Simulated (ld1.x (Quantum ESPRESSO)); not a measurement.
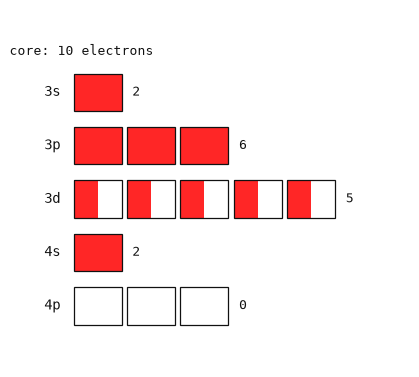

The valence shells of the reference configuration: a box for each of the 2l + 1 orbitals, shaded by the share of the shell that is filled, with the electron count at the right.

## Mn: pseudopotential generation (part 1 of 2)

System: manganese (Mn, Z = 25), core [Ne], reference valence 3s2 3p6 3d5 4s2 4p0, valence charge 15.
Method: TM semilocal potential, LDA (PZ), scalar-relativistic, made with ld1.x (Quantum ESPRESSO) 7.5.

## Input
```
 &input
   title='Mn', zed=25., rel=1, dft='PZ', iswitch=3,
   config='[Ar] 3d5 4s2 4p0',
   nld=3, rlderiv=2.00, eminld=-8.0, emaxld=5.0, deld=0.04
 /
 &inputp
   pseudotype=1, tm=.true., lloc=0,
   nlcc=.true., rcore=1.15,
   file_pseudopw='Mn.pp', file_wfcaegen='ae.wfc', file_wfcncgen='nc.wfc'
 /
3
3P  2  1   6.00   0.00  1.25  1.25  0.0
3D  3  2   5.00   0.00  1.85  1.85  0.0
3S  1  0   2.00   0.00  1.20  1.20  0.0
 &test
   configts(1)='3s2 3p6 3d5 4s2 4p0'
 /
```

## Input of the test run
```
 &input
   title='Mn', zed=25., rel=1, dft='PZ', iswitch=2,
   config='[Ar] 3d5 4s2 4p0'
 /
 &test
   file_pseudo='Mn.pp', nconf=10,
   configts(1)='3s2 3p6 3d5 4s2 4p0',
   configts(2)='3s2 3p6 3d5 4s1 4p0',
   configts(3)='3s2 3p6 3d5 4s0 4p0',
   configts(4)='3s2 3p6 3d4 4s0 4p0',
   configts(5)='3s2 3p6 3d5.5 4s1.5 4p0',
   configts(6)='3s2 3p6 3d5 4s1 4p1',
   configts(7)='3s2 3p6 3d5 4s0 4p1',
   configts(8)='3s2 3p6 3d4 4s2 4p1',
   configts(9)='3s2 3p6 3d5 4s2 4p0', lsdts(9)=1,
   configts(10)='3s2 3p6 3d5 4s1 4p0', lsdts(10)=1
 /
```

Hardware: 1 CPU thread, shared host.

Run as:
```bash
ld1.x < Mn.in > Mn.out
```

## Log
```
     Program LD1 v.7.5
     --------------------------- All-electron run ----------------------------

     Mn
     scalar relativistic calculation

     atomic number is 25.00
     dft =PZ   lsd =0 sic =0 latt =0  beta=0.20 tr2=1.0E-14
     Exchange-correlation= PZ
                           (   1   1   0   0   0   0   0)
     mesh =1187 r(mesh) = 100.09544 a.u. xmin = -7.00 dx = 0.01250
     1 Ry =  13.60569312 eV, c = 137.03599908

     n l     nl                  e(Ry)          e(Ha)          e(eV)
     1 0     1S 1( 2.00)      -471.4664      -235.7332     -6414.6273
     2 0     2S 1( 2.00)       -54.5516       -27.2758      -742.2125
     2 1     2P 1( 6.00)       -46.2877       -23.1439      -629.7768
     3 0     3S 1( 2.00)        -6.2771        -3.1385       -85.4037
     3 1     3P 1( 6.00)        -4.0047        -2.0023       -54.4860
     3 2     3D 1( 5.00)        -0.5150        -0.2575        -7.0071
     4 0     4S 1( 2.00)        -0.3888        -0.1944        -5.2896
     4 1     4P 1( 0.00)        -0.1084        -0.0542        -1.4746

     final scf error:  1.1E-15 reached in  31 iterations

     Etot =   -2312.275944 Ry,   -1156.137972 Ha,  -31460.116915 eV

     Ekin =    2336.663767 Ry,    1168.331883 Ha,   31791.930143 eV
     Encl =   -5524.260032 Ry,   -2762.130016 Ha,  -75161.386723 eV
     Eh   =     974.761691 Ry,     487.380845 Ha,   13262.308435 eV
     Exc  =     -99.441370 Ry,     -49.720685 Ha,   -1352.968769 eV

     normalization and overlap integrals

     s(1S/1S) =  1.000000  <r> =   0.0610  <r2> =    0.0050  r(max) =   0.0400
     s(2S/2S) =  1.000000  <r> =   0.2801  <r2> =    0.0927  r(max) =   0.2331
     s(2P/2P) =  1.000000  <r> =   0.2474  <r2> =    0.0753  r(max) =   0.1885
     s(3S/3S) =  1.000000  <r> =   0.8532  <r2> =    0.8413  r(max) =   0.7361
     s(3P/3P) =  1.000000  <r> =   0.9054  <r2> =    0.9685  r(max) =   0.7547
     s(3D/3D) =  1.000000  <r> =   1.2227  <r2> =    2.0248  r(max) =   0.7547
     s(4S/4S) =  1.000000  <r> =   3.0681  <r2> =   10.9382  r(max) =   2.4747
     s(4P/4P) =  1.000000  <r> =   4.4023  <r2> =   23.1554  r(max) =   3.3825

     ------------------------ End of All-electron run ------------------------

     --------------------- Generating NC pseudopotential ---------------------

      Generating local pot.: lloc=0, matching radius rcloc =   1.2000

      Computing core charge for nlcc:
     Message from routine set_rho_core:
     d rho/ d r > 0

      Wfc   3P  rcut= 1.260  Using Troullier-Martins method

      Wfc   3D  rcut= 1.833  Using Troullier-Martins method

     ------------------- End of pseudopotential generation -------------------

     --------------------------- All-electron run ----------------------------

     Mn
     scalar relativistic calculation

     atomic number is 25.00
     dft =PZ   lsd =0 sic =0 latt =0  beta=0.20 tr2=1.0E-14
     Exchange-correlation= PZ
                           (   1   1   0   0   0   0   0)
     mesh =1187 r(mesh) = 100.09544 a.u. xmin = -7.00 dx = 0.01250
     1 Ry =  13.60569312 eV, c = 137.03599908

     n l     nl                  e(Ry)          e(Ha)          e(eV)
     1 0     1S 1( 2.00)      -471.4664      -235.7332     -6414.6273
     2 0     2S 1( 2.00)       -54.5516       -27.2758      -742.2125
     2 1     2P 1( 6.00)       -46.2877       -23.1439      -629.7768
     3 0     3S 1( 2.00)        -6.2771        -3.1385       -85.4037
     3 1     3P 1( 6.00)        -4.0047        -2.0023       -54.4860
     3 2     3D 1( 5.00)        -0.5150        -0.2575        -7.0071
     4 0     4S 1( 2.00)        -0.3888        -0.1944        -5.2896
     4 1     4P 1( 0.00)        -0.1084        -0.0542        -1.4746

     final scf error:  1.1E-15 reached in  31 iterations

     Etot =   -2312.275944 Ry,   -1156.137972 Ha,  -31460.116915 eV

     Ekin =    2336.663767 Ry,    1168.331883 Ha,   31791.930143 eV
     Encl =   -5524.260032 Ry,   -2762.130016 Ha,  -75161.386723 eV
     Eh   =     974.761691 Ry,     487.380845 Ha,   13262.308435 eV
     Exc  =     -99.441370 Ry,     -49.720685 Ha,   -1352.968769 eV

     normalization and overlap integrals

     s(1S/1S) =  1.000000  <r> =   0.0610  <r2> =    0.0050  r(max) =   0.0400
     s(2S/2S) =  1.000000  <r> =   0.2801  <r2> =    0.0927  r(max) =   0.2331
     s(2P/2P) =  1.000000  <r> =   0.2474  <r2> =    0.0753  r(max) =   0.1885
     s(3S/3S) =  1.000000  <r> =   0.8532  <r2> =    0.8413  r(max) =   0.7361
     s(3P/3P) =  1.000000  <r> =   0.9054  <r2> =    0.9685  r(max) =   0.7547
     s(3D/3D) =  1.000000  <r> =   1.2227  <r2> =    2.0248  r(max) =   0.7547
     s(4S/4S) =  1.000000  <r> =   3.0681  <r2> =   10.9382  r(max) =   2.4747
     s(4P/4P) =  1.000000  <r> =   4.4023  <r2> =   23.1554  r(max) =   3.3825

     ------------------------ End of All-electron run ------------------------

     Computing logarithmic derivative in   1.98853
     Computing logarithmic derivative in   1.98853
     Computing the partial wave expansion
       no projector for channel:   0
     R is outside the sphere for l=    1 j= 0.00
     R is outside the sphere for l=    2 j= 0.00

     ---------------------- Testing the pseudopotential ----------------------

     Mn
     scalar relativistic calculation

     atomic number is 25.00   valence charge is 15.00
     dft =PZ   lsd =0 sic =0 latt =0  beta=0.20 tr2=1.0E-14
     mesh =1187 r(mesh) = 100.09544 xmin = -7.00 dx = 0.01250

     n l     nl             e AE (Ry)        e PS (Ry)    De AE-PS (Ry)
     1 0     3S   1( 2.00)       -6.27706       -6.27707        0.00001
     2 1     3P   1( 6.00)       -4.00465       -4.00467        0.00002
     3 2     3D   1( 5.00)       -0.51502       -0.51502        0.00000
     2 0     4S   1( 2.00)       -0.38878       -0.41704        0.02827  !
     3 1     4P   1( 0.00)       -0.10838       -0.10962        0.00123

     eps = 8.1E-16  iter = 19

     Etot =   -2312.275944 Ry,   -1156.137972 Ha,  -31460.116915 eV
     Etotps =  -279.582326 Ry,    -139.791163 Ha,   -3803.911328 eV

     Ekin =      80.718387 Ry,      40.359193 Ha,    1098.229602 eV
     Encl =    -421.786130 Ry,    -210.893065 Ha,   -5738.692647 eV
     Ehrt =     172.329545 Ry,      86.164773 Ha,    2344.662909 eV
     Ecxc =     -97.984563 Ry,     -48.992281 Ha,   -1333.147893 eV
     (Ecc =     -73.125036 Ry,     -36.562518 Ha,    -994.916805 eV)
     Epseu=     -12.859565 Ry,      -6.429783 Ha,    -174.963300 eV

     ---------------------- End of pseudopotential test ----------------------
```

## Output of the test run (extracts)
```
     ---------------------- Testing the pseudopotential ----------------------

     Mn
     scalar relativistic calculation

     atomic number is 25.00   valence charge is 15.00
     dft =PZ   lsd =0 sic =0 latt =0  beta=0.20 tr2=1.0E-14
     mesh =1187 r(mesh) = 100.09544 xmin = -7.00 dx = 0.01250

     n l     nl             e AE (Ry)        e PS (Ry)    De AE-PS (Ry)
     1 0     3S   1( 2.00)       -6.27706       -6.27707        0.00001
     2 1     3P   1( 6.00)       -4.00465       -4.00467        0.00002
     3 2     3D   1( 5.00)       -0.51502       -0.51502        0.00000
     2 0     4S   1( 2.00)       -0.38878       -0.41704        0.02827  !
     3 1     4P   1( 0.00)       -0.10838       -0.10962        0.00123

     eps = 9.8E-15  iter = 13

     Etot =   -2312.275944 Ry,   -1156.137972 Ha,  -31460.116915 eV
     Etotps =  -279.582324 Ry,    -139.791162 Ha,   -3803.911309 eV

     Ekin =      93.851301 Ry,      46.925650 Ha,    1276.911995 eV
     Encl =    -421.786130 Ry,    -210.893065 Ha,   -5738.692651 eV
     Ehrt =     172.329546 Ry,      86.164773 Ha,    2344.662912 eV
     Ecxc =     -97.984563 Ry,     -48.992281 Ha,   -1333.147893 eV
     (Ecc =     -73.125036 Ry,     -36.562518 Ha,    -994.916805 eV)
     Epseu=     -25.992478 Ry,     -12.996239 Ha,    -353.645673 eV

     ---------------------- End of pseudopotential test ----------------------

     ---------------------- Testing the pseudopotential ----------------------

     Mn
     scalar relativistic calculation

     atomic number is 25.00   valence charge is 15.00
     dft =PZ   lsd =0 sic =0 latt =0  beta=0.20 tr2=1.0E-14
     mesh =1187 r(mesh) = 100.09544 xmin = -7.00 dx = 0.01250

     n l     nl             e AE (Ry)        e PS (Ry)    De AE-PS (Ry)
     1 0     3S   1( 2.00)       -6.88732       -6.92491        0.03759  !
     2 1     3P   1( 6.00)       -4.61552       -4.65163        0.03611  !
     3 2     3D   1( 5.00)       -1.11813       -1.15236        0.03423  !
     2 0     4S   1( 1.00)       -0.89453       -0.96419        0.06966  !
     3 1     4P   1( 0.00)       -0.54353       -0.58017        0.03664  !

     eps = 4.7E-15  iter = 18

     Etot =   -2311.639903 Ry,   -1155.819951 Ha,  -31451.463127 eV
     Etotps =  -278.898377 Ry,    -139.449189 Ha,   -3794.605734 eV
     dEtot_ae =       0.636042 Ry
     dEtot_ps =       0.683947 Ry,   Delta E=      -0.047905 Ry

     Ekin =      94.125660 Ry,      47.062830 Ha,    1280.644849 eV
     Encl =    -412.325185 Ry,    -206.162592 Ha,   -5609.969929 eV
     Ehrt =     163.077841 Ry,      81.538921 Ha,    2218.787067 eV
     Ecxc =     -97.472413 Ry,     -48.736206 Ha,   -1326.179734 eV
     (Ecc =     -73.125036 Ry,     -36.562518 Ha,    -994.916805 eV)
     Epseu=     -26.304282 Ry,     -13.152141 Ha,    -357.887986 eV

     ---------------------- End of pseudopotential test ----------------------

     ---------------------- Testing the pseudopotential ----------------------

     Mn
     scalar relativistic calculation

     atomic number is 25.00   valence charge is 15.00
     dft =PZ   lsd =0 sic =0 latt =0  beta=0.20 tr2=1.0E-14
     mesh =1187 r(mesh) = 100.09544 xmin = -7.00 dx = 0.01250

     n l     nl             e AE (Ry)        e PS (Ry)    De AE-PS (Ry)
     1 0     3S   1( 2.00)       -7.59302       -7.67924        0.08623  !
     2 1     3P   1( 6.00)       -5.32127       -5.40347        0.08221  !
     3 2     3D   1( 5.00)       -1.80947       -1.88759        0.07812  !
     2 0     4S   1( 0.00)       -1.43943       -1.57963        0.14020  !
     3 1     4P   1( 0.00)       -1.02222       -1.13015        0.10792  !

     eps = 3.6E-16  iter = 17

     Etot =   -2310.472970 Ry,   -1155.236485 Ha,  -31435.586200 eV
     Etotps =  -277.631305 Ry,    -138.815652 Ha,   -3777.366333 eV
     dEtot_ae =       1.802974 Ry
     dEtot_ps =       1.951020 Ry,   Delta E=      -0.148045 Ry

     Ekin =      94.307644 Ry,      47.153822 Ha,    1283.120862 eV
     Encl =    -401.318493 Ry,    -200.659246 Ha,   -5460.216260 eV
     Ehrt =     153.007117 Ry,      76.503559 Ha,    2081.767886 eV
     Ecxc =     -96.884766 Ry,     -48.442383 Ha,   -1318.184400 eV
     (Ecc =     -73.125036 Ry,     -36.562518 Ha,    -994.916805 eV)
     Epseu=     -26.742807 Ry,     -13.371403 Ha,    -363.854422 eV

     ---------------------- End of pseudopotential test ----------------------

     ---------------------- Testing the pseudopotential ----------------------

     Mn
     scalar relativistic calculation

     atomic number is 25.00   valence charge is 15.00
     dft =PZ   lsd =0 sic =0 latt =0  beta=0.20 tr2=1.0E-14
     mesh =1187 r(mesh) = 100.09544 xmin = -7.00 dx = 0.01250

     n l     nl             e AE (Ry)        e PS (Ry)    De AE-PS (Ry)
     1 0     3S   1( 2.00)       -8.92287       -9.02147        0.09860  !
     2 1     3P   1( 6.00)       -6.63237       -6.72760        0.09524  !
     3 2     3D   1( 4.00)       -3.04926       -3.12684        0.07759  !
     2 0     4S   1( 0.00)       -2.21752       -2.41511        0.19759  !
     3 1     4P   1( 0.00)       -1.71369       -1.85927        0.14558  !

     eps = 5.2E-15  iter = 14

     Etot =   -2308.061385 Ry,   -1154.030693 Ha,  -31402.774920 eV
     Etotps =  -275.139230 Ry,    -137.569615 Ha,   -3743.459930 eV
     dEtot_ae =       4.214559 Ry
     dEtot_ps =       4.443094 Ry,   Delta E=      -0.228536 Ry

     Ekin =      89.545038 Ry,      44.772519 Ha,    1218.322301 eV
     Encl =    -379.851830 Ry,    -189.925915 Ha,   -5168.147433 eV
     Ehrt =     136.450952 Ry,      68.225476 Ha,    1856.509786 eV
     Ecxc =     -95.609303 Ry,     -47.804651 Ha,   -1300.830830 eV
     (Ecc =     -73.125036 Ry,     -36.562518 Ha,    -994.916805 eV)
     Epseu=     -25.674087 Ry,     -12.837044 Ha,    -349.313754 eV

     ---------------------- End of pseudopotential test ----------------------

     ---------------------- Testing the pseudopotential ----------------------

     Mn
     scalar relativistic calculation

     atomic number is 25.00   valence charge is 15.00
     dft =PZ   lsd =0 sic =0 latt =0  beta=0.20 tr2=1.0E-14
     mesh =1187 r(mesh) = 100.09544 xmin = -7.00 dx = 0.01250

     n l     nl             e AE (Ry)        e PS (Ry)    De AE-PS (Ry)
     1 0     3S   1( 2.00)       -6.10625       -6.11430        0.00805  !
     2 1     3P   1( 6.00)       -3.83936       -3.84631        0.00695  !
     3 2     3D   1( 5.50)       -0.37692       -0.38536        0.00844  !
     2 0     4S   1( 1.50)       -0.35131       -0.38164        0.03033  !
     3 1     4P   1( 0.00)       -0.09042       -0.09509        0.00468

     eps = 2.4E-15  iter = 17

     Etot =   -2312.313063 Ry,   -1156.156531 Ha,  -31460.621934 eV
     Etotps =  -279.607051 Ry,    -139.803526 Ha,   -3804.247737 eV
     dEtot_ae =      -0.037118 Ry
     dEtot_ps =      -0.024727 Ry,   Delta E=      -0.012391 Ry

     Ekin =      95.341719 Ry,      47.670860 Ha,    1297.190176 eV
     Encl =    -424.751863 Ry,    -212.375931 Ha,   -5779.043495 eV
     Ehrt =     174.431821 Ry,      87.215910 Ha,    2373.265825 eV
     Ecxc =     -98.168875 Ry,     -49.084437 Ha,   -1335.655586 eV
     (Ecc =     -73.125036 Ry,     -36.562518 Ha,    -994.916805 eV)
     Epseu=     -26.459854 Ry,     -13.229927 Ha,    -360.004657 eV

     ---------------------- End of pseudopotential test ----------------------

     ---------------------- Testing the pseudopotential ----------------------

     Mn
     scalar relativistic calculation

     atomic number is 25.00   valence charge is 15.00
     dft =PZ   lsd =0 sic =0 latt =0  beta=0.20 tr2=1.0E-14
     mesh =1187 r(mesh) = 100.09544 xmin = -7.00 dx = 0.01250

     n l     nl             e AE (Ry)        e PS (Ry)    De AE-PS (Ry)
     1 0     3S   1( 2.00)       -6.39584       -6.41008        0.01424  !
     2 1     3P   1( 6.00)       -4.12355       -4.13669        0.01313  !
     3 2     3D   1( 5.00)       -0.62916       -0.64041        0.01125  !
     2 0     4S   1( 1.00)       -0.46210       -0.49809        0.03599  !
     3 1     4P   1( 1.00)       -0.16487       -0.16583        0.00096

     eps = 6.6E-15  iter = 18

     Etot =   -2311.987453 Ry,   -1155.993726 Ha,  -31456.191783 eV
     Etotps =  -279.262450 Ry,    -139.631225 Ha,   -3799.559192 eV
     dEtot_ae =       0.288492 Ry
     dEtot_ps =       0.319875 Ry,   Delta E=      -0.031383 Ry

     Ekin =      94.239527 Ry,      47.119764 Ha,    1282.194088 eV
     Encl =    -419.949686 Ry,    -209.974843 Ha,   -5713.706549 eV
     Ehrt =     170.473149 Ry,      85.236575 Ha,    2319.405354 eV
     Ecxc =     -97.838647 Ry,     -48.919324 Ha,   -1331.162611 eV
     (Ecc =     -73.125036 Ry,     -36.562518 Ha,    -994.916805 eV)
     Epseu=     -26.186793 Ry,     -13.093397 Ha,    -356.289473 eV

     ---------------------- End of pseudopotential test ----------------------

     ---------------------- Testing the pseudopotential ----------------------

     Mn
     scalar relativistic calculation

     atomic number is 25.00   valence charge is 15.00
     dft =PZ   lsd =0 sic =0 latt =0  beta=0.20 tr2=1.0E-14
     mesh =1187 r(mesh) = 100.09544 xmin = -7.00 dx = 0.01250

     n l     nl             e AE (Ry)        e PS (Ry)    De AE-PS (Ry)
     1 0     3S   1( 2.00)       -6.98964       -7.04426        0.05462  !
     2 1     3P   1( 6.00)       -4.71761       -4.76934        0.05172  !
     3 2     3D   1( 5.00)       -1.21476       -1.26195        0.04719  !
     2 0     4S   1( 0.00)       -0.95496       -1.03064        0.07568  !
     3 1     4P   1( 1.00)       -0.59716       -0.63059        0.03343  !

     eps = 5.3E-15  iter = 19

     Etot =   -2311.285913 Ry,   -1155.642957 Ha,  -31446.646858 eV
     Etotps =  -278.506341 Ry,    -139.253171 Ha,   -3789.271812 eV
     dEtot_ae =       0.990031 Ry
     dEtot_ps =       1.075983 Ry,   Delta E=      -0.085952 Ry

     Ekin =      94.535253 Ry,      47.267627 Ha,    1286.217648 eV
     Encl =    -410.700166 Ry,    -205.350083 Ha,   -5587.860422 eV
     Ehrt =     161.504740 Ry,      80.752370 Ha,    2197.383935 eV
     Ecxc =     -97.339627 Ry,     -48.669814 Ha,   -1324.373095 eV
     (Ecc =     -73.125036 Ry,     -36.562518 Ha,    -994.916805 eV)
     Epseu=     -26.506542 Ry,     -13.253271 Ha,    -360.639878 eV

     ---------------------- End of pseudopotential test ----------------------

     ---------------------- Testing the pseudopotential ----------------------

     Mn
     scalar relativistic calculation

     atomic number is 25.00   valence charge is 15.00
     dft =PZ   lsd =0 sic =0 latt =0  beta=0.20 tr2=1.0E-14
     mesh =1187 r(mesh) = 100.09544 xmin = -7.00 dx = 0.01250

     n l     nl             e AE (Ry)        e PS (Ry)    De AE-PS (Ry)
     1 0     3S   1( 2.00)       -6.80943       -6.79756       -0.01187  !
     2 1     3P   1( 6.00)       -4.52241       -4.51266       -0.00975  !
     3 2     3D   1( 4.00)       -0.97235       -0.95443       -0.01791  !
     2 0     4S   1( 2.00)       -0.54006       -0.57549        0.03543  !
     3 1     4P   1( 1.00)       -0.20097       -0.19633       -0.00464

     eps = 6.7E-15  iter = 16

     Etot =   -2311.693859 Ry,   -1155.846929 Ha,  -31452.197240 eV
     Etotps =  -279.005514 Ry,    -139.502757 Ha,   -3796.063400 eV
     dEtot_ae =       0.582085 Ry
     dEtot_ps =       0.576811 Ry,   Delta E=       0.005275 Ry

     Ekin =      90.245773 Ry,      45.122887 Ha,    1227.856300 eV
     Encl =    -412.707963 Ry,    -206.353981 Ha,   -5615.177891 eV
     Ehrt =     165.675622 Ry,      82.837811 Ha,    2254.131676 eV
     Ecxc =     -97.395888 Ry,     -48.697944 Ha,   -1325.138568 eV
     (Ecc =     -73.125036 Ry,     -36.562518 Ha,    -994.916805 eV)
     Epseu=     -24.823059 Ry,     -12.411529 Ha,    -337.734917 eV

     ---------------------- End of pseudopotential test ----------------------
```

(Continued in part 2.) Outcome of the run: generated; the pseudo-atom misses its reference levels by up to 0.38 eV (4s, which has no pseudo-wave of its own).

Timing: the run behind this took 2.1 s of wall time on one thread (processor not recorded).
